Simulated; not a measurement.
# 3 C2H6 + 3 CH4 in a periodic box: molecular dynamics, part 3 of 3

Purpose: to see how the packed molecules move, order and perhaps react. The start is relaxed first. Runs: 30 steps of 0.5 fs under a Langevin thermostat at 400 K; 50 steps of 0.5 fs under a Nosé-Hoover thermostat at 400 K. The molecules were packed at random to 0.618 g/cm³.

DFT r2SCAN+D3(BJ), plane waves, PAW, scalar-relativistic, no spin polarisation. Earlier steps stand in the parts before.

## (10) What the atoms did

One step in 2; energies are changes from step 0; msd is the mean square displacement from the start, the centre of mass held:

```
time (fs)  T (K)  potential energy change (meV/atom)  conserved energy change (meV/atom)  msd H (Å²)  msd C (Å²)
      0.0    400                                 0.0                                0.00       0.000       0.000
      1.0    394                                 0.8                                0.10       0.001       0.000
      2.0    376                                 3.1                                0.18       0.004       0.000
      3.0    381                                 2.5                                0.14       0.008       0.001
      4.0    394                                 0.9                                0.10       0.013       0.001
      5.0    391                                 1.2                                0.08       0.018       0.002
      6.0    362                                 4.8                                0.08       0.025       0.003
      7.0    311                                11.4                                0.13       0.031       0.004
      8.0    264                                17.3                                0.22       0.037       0.005
      9.0    265                                17.3                                0.22       0.041       0.006
     10.0    308                                11.7                                0.07       0.045       0.007
     11.0    334                                 8.5                                0.02       0.048       0.008
     12.0    319                                10.5                                0.14       0.051       0.009
     13.0    310                                11.7                                0.20       0.054       0.011
     14.0    335                                 8.7                                0.14       0.057       0.012
     15.0    366                                 4.8                                0.08       0.060       0.013
     16.0    373                                 3.9                                0.06       0.064       0.014
     17.0    345                                 7.6                                0.08       0.068       0.016
     18.0    295                                14.1                                0.16       0.072       0.017
     19.0    264                                18.1                                0.24       0.075       0.019
     20.0    287                                15.2                                0.17       0.079       0.020
     21.0    331                                 9.6                                0.01       0.083       0.022
     22.0    331                                 9.7                                0.03       0.089       0.024
     23.0    295                                14.5                                0.20       0.096       0.025
     24.0    292                                15.1                                0.22       0.105       0.027
     25.0    332                                10.1                                0.10       0.114       0.029
```

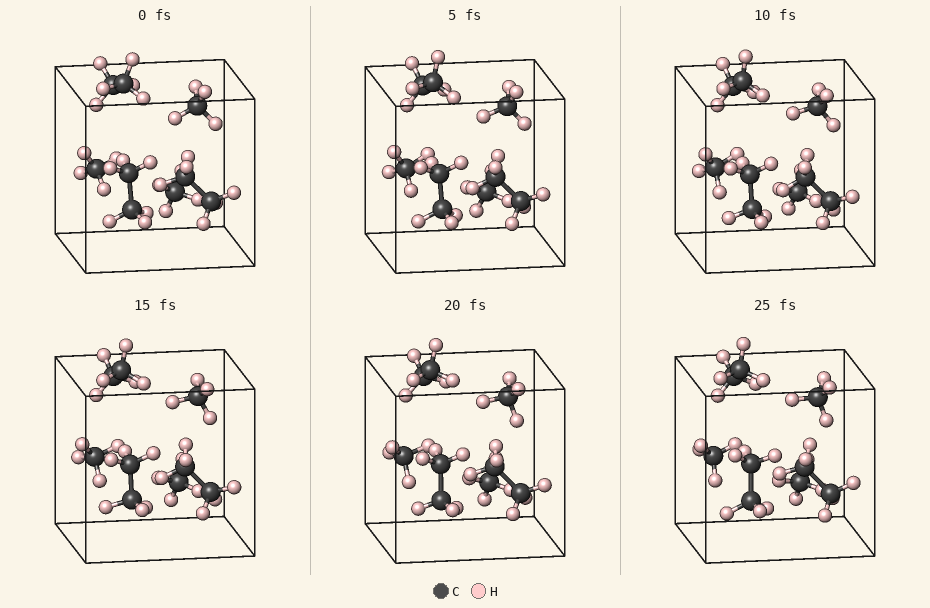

The system at six times, viewed slightly off an axis. Each atom of the cell is drawn once. Atoms are followed across the cell's faces. Sticks are the contacts of the first frame, kept unless stretched by 40 %.

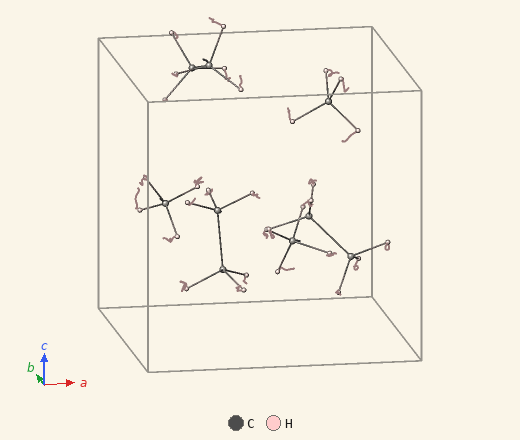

The track of every atom over the whole run, drawn from its starting place (pale balls).

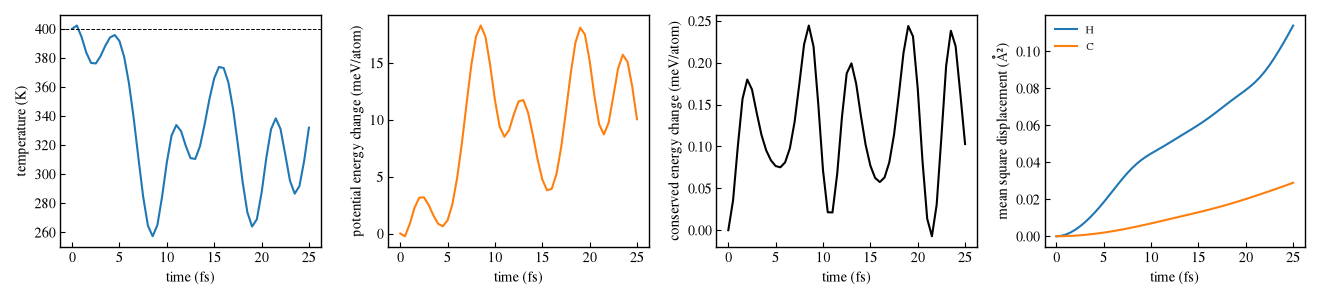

Traces against time; each panel has its own scale. The dashed line is the set temperature.

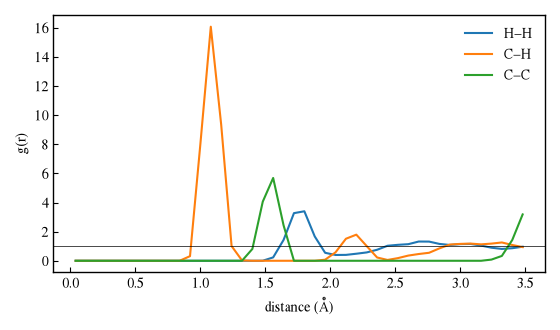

Pair distribution functions over the second half of the run, in bins of 0.08 Å, lightly smoothed, out to 3.6 Å.

First peaks of g(r) (not always the tallest), and, where a minimum follows, the mean number of second-named atoms round a first-named one up to the next minimum:

```
pair  peak (Å)  height  minimum (Å)  neighbours
 H–H      1.80     3.4         2.04         2.7
 C–H      1.08    16.1         1.40         3.3
 C–C      1.56     5.7         1.72         0.7
```

## (11) Positions and forces

Extended XYZ, with forces in eV/Å:

```xyz
39
Lattice="7.192 0.000 0.000 0.000 7.192 0.000 0.000 0.000 7.192" Properties=species:S:1:pos:R:3:forces:R:3 pbc="T T T" time_fs=12.5 T=311 dE=0.4534
C     1.862    4.511    6.728    0.224    0.248    0.956
C     1.977    3.102    7.296   -0.968   -1.208   -1.672
H     2.816    4.810    6.364    0.888    0.387    0.067
H     1.224    4.737    5.899   -0.766   -0.744   -0.390
H     1.573    5.215    7.493   -0.061    0.304    0.266
H     1.067    2.478    7.091    0.558    0.511    0.099
H     2.795    2.584    6.775   -0.169   -0.053    0.318
H     2.119    3.007    8.357    0.398    0.439    0.246
C     4.479    1.979    3.310   -0.730    1.833    0.189
C     5.515    1.788    2.244    0.679   -0.573   -0.543
H     3.522    2.148    2.753    0.556    0.380    0.934
H     4.309    1.087    3.864    0.023   -0.894    0.466
H     4.682    2.797    4.089   -0.277   -0.903   -1.318
H     6.368    1.174    2.529    0.339    0.561    0.427
H     5.089    1.148    1.502   -0.585   -0.456   -0.732
H     5.832    2.661    1.668    0.090    0.004    0.583
C     1.731    7.045    4.030    0.771   -0.482    1.023
C     1.802    6.886    2.562   -2.195   -0.496   -0.848
H     1.659    8.065    4.300   -0.104    1.229    0.320
H     0.834    6.567    4.406    0.058   -0.248    0.277
H     2.621    6.663    4.556   -0.366   -0.079   -0.108
H     2.020    5.860    2.289    0.050   -0.015   -0.123
H     0.752    7.104    2.208    1.145   -0.211   -0.220
H     2.468    7.538    2.047    0.627    0.503   -0.304
C     4.793    5.382    1.841   -1.501    0.656   -1.159
H     5.428    4.564    1.618    1.227   -0.009   -0.183
H     3.898    4.878    2.140   -0.760   -0.066    0.296
H     4.532    5.995    0.957    0.278   -0.650    0.313
H     5.053    6.078    2.600    0.684    0.131    0.758
C     5.582    5.163    5.551   -0.406   -0.282    0.081
H     5.768    6.137    6.000    0.249   -0.372    0.729
H     5.810    4.238    6.124    0.066    1.053    0.060
H     6.180    5.159    4.663   -0.056   -0.253   -0.559
H     4.515    5.151    5.326    0.185   -0.098   -0.367
C     0.944    3.667    3.478   -4.214   -2.345    0.477
H     1.841    3.792    3.888    3.610    1.009    1.504
H     0.335    3.034    4.231    0.749    1.061   -1.372
H     1.031    3.136    2.571    0.079   -0.967   -0.729
H     0.412    4.535    3.198   -0.377    1.096    0.236
39
Lattice="7.192 0.000 0.000 0.000 7.192 0.000 0.000 0.000 7.192" Properties=species:S:1:pos:R:3:forces:R:3 pbc="T T T" time_fs=25.0 T=332 dE=0.3920
C     1.885    4.475    6.740    0.237   -1.161   -0.228
C     1.890    3.064    7.354    0.669   -0.306    0.271
H     2.857    4.718    6.312   -0.170    0.044    0.186
H     1.183    4.357    5.954   -0.532    0.734   -0.927
H     1.576    5.273    7.394   -0.171    0.106    0.306
H     0.955    2.471    7.157    0.871    0.656    0.270
H     2.771    2.488    6.993   -0.712    0.184    0.007
H     2.057    3.164    8.423   -0.104   -0.390    0.043
C     4.448    1.983    3.307    1.042    2.285   -0.579
C     5.516    1.762    2.161   -0.830    1.299    1.273
H     3.447    2.318    2.980    0.580   -0.193   -0.167
H     4.328    1.095    3.844   -0.252   -1.422    0.894
H     4.818    2.780    4.052   -0.401   -1.084   -1.086
H     6.425    1.426    2.661   -0.042   -0.415   -0.355
H     5.153    1.092    1.387    0.183   -0.124    0.096
H     5.775    2.735    1.728   -0.164   -0.466   -0.101
C     1.789    7.087    4.055    0.451   -1.741   -0.777
C     1.745    6.831    2.512   -1.316    1.193   -0.015
H     1.698    8.115    4.325    0.253    0.704    0.146
H     1.010    6.538    4.571   -0.422    0.040   -0.026
H     2.716    6.603    4.471   -0.584    0.906   -0.432
H     1.936    5.804    2.304    0.209   -0.753   -0.063
H     0.752    7.061    1.958    1.429   -0.103    1.250
H     2.524    7.406    2.015    0.011    0.075   -0.059
C     4.863    5.350    1.842    0.213    0.029   -1.211
H     5.676    4.649    1.627   -0.620   -0.266   -0.163
H     3.881    4.885    2.061    0.919    0.161   -0.160
H     4.810    6.024    0.957   -0.287   -0.484    0.814
H     5.272    5.885    2.668   -0.351    0.716    0.641
C     5.585    5.155    5.508   -0.311   -0.389    1.435
H     5.997    5.977    6.109   -0.448    0.260   -0.663
H     5.931    4.297    6.112   -0.291   -0.066   -0.705
H     5.939    5.121    4.506    0.562   -0.021   -0.314
H     4.487    5.138    5.453    0.530    0.284    0.308
C     0.889    3.796    3.503   -2.789   -0.756    2.567
H     1.835    3.885    3.937    1.590   -0.313    0.489
H     0.225    3.060    4.145    1.349    1.564   -1.158
H     0.903    3.428    2.532    0.060   -0.450   -1.549
H     0.485    4.802    3.566   -0.360   -0.334   -0.260
```

Reading of run 2. Against a set 400 K the second half averages 319 K with a spread of 31 K (in equilibrium 39 atoms would scatter by about 53 K, over a far longer run); 11 meV/atom has gone into potential energy, and a thermostat that acts over some 50 fs has not made it up in 25 fs. The conserved energy strays from its start by at most 0.24 meV/atom, 0.6 % of the mean kinetic energy, so a step of 0.5 fs is short enough over this time. Over the second half H atoms stand 0.3 Å (root mean square) from where they began, and the farthest move is 0.8 Å.

## (12) Summary of results

This closing draws on all 3 parts.

| quantity | value |
| --- | --- |
| relaxation of the start | 11 moves, 1.604 eV lower |
| run 1: length | 30 steps of 0.5 fs |
| run 1: temperature, first and last step | 390 and 302 K |
| run 1: temperature, second half | mean 280 K, from 166 to 366 K |
| run 1: potential energy, second half | +24 meV/atom from this run's first step |
| run 1: mean square displacement, second half | H 0.030, C 0.004 Å² |
| run 2: length | 50 steps of 0.5 fs |
| run 2: temperature, first and last step | 400 and 332 K |
| run 2: temperature, second half | mean 319 K, from 264 to 374 K |
| run 2: potential energy, second half | +11 meV/atom from this run's first step |
| run 2: largest change of the conserved energy | 0.24 meV/atom |
| run 2: mean square displacement, second half | H 0.077, C 0.019 Å² |

**Reading.** Mean temperatures of the second halves: 280 K, 319 K. In the last run: over the second half H atoms stand 0.3 Å (root mean square) from where they began, and the farthest move is 0.8 Å. A run of 25 fs with 39 atoms shows the motion but fixes no equilibrium value. The nuclei move classically, without zero-point motion, which matters most for hydrogen.

Wall-clock times with 39 atoms in the input: r2SCAN-D3(BJ) relaxation, 6.7 min; r2SCAN-D3(BJ) dynamics run (2 runs), 14 to 18 min each. They ran on one thread of Arm Neoverse V1. Launch command: `dft run input.yaml --threads 1 --pin off --max-ram 3072MiB --backend cpu --events-out ev --progress --plain --runs-dir out`. This isn't a like-for-like benchmark. The hosts were shared, and the program was a development build.
